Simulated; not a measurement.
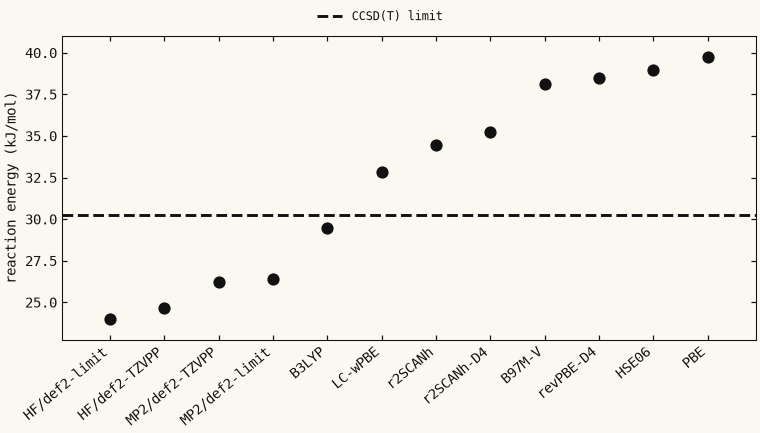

Electronic reaction energy of Si₄H₁₀ ([SiH3][SiH2][SiH2][SiH3]) + C₂H₆O (CCO) → C₂H₈OSi (CC(O)[SiH3]) + Si₃H₈ ([SiH3][SiH2][SiH3]) (SMILES in brackets) at several levels (functionals in def2-TZVPP unless a basis is named), isolated molecules at PBE0-D4 triple-zeta geometries, minima by their frequencies, no zero-point or thermal terms. The line is frozen-core CCSD(T) at the basis limit (MP2 extrapolated from triple and quadruple zeta, plus CCSD(T) less MP2 in a smaller set). No dispersion term is added to B3LYP, LC-wPBE, r2SCANh, HSE06 and PBE. The distance of MP2/def2-TZVPP to the limit includes basis error.

Which level comes closest to the line (CCSD(T) limit), and which misses most?

Answer. Closest B3LYP (29.4 kJ/mol), against 30.2 kJ/mol; farthest PBE (39.8 kJ/mol).

Give the values.

Answer.
```
         level  kJ/mol  less CCSD(T) limit
 HF/def2-limit    24.0                −6.2
 HF/def2-TZVPP    24.7                −5.6
MP2/def2-TZVPP    26.2                −4.0
MP2/def2-limit    26.4                −3.8
         B3LYP    29.4                −0.8
       LC-wPBE    32.8                 2.6
       r2SCANh    34.5                 4.2
    r2SCANh-D4    35.2                 5.0
        B97M-V    38.1                 7.9
     revPBE-D4    38.5                 8.2
         HSE06    39.0                 8.7
           PBE    39.8                 9.5
 CCSD(T) limit    30.2                 0.0
```

Known limits of this run: one conformer of each flexible molecule.
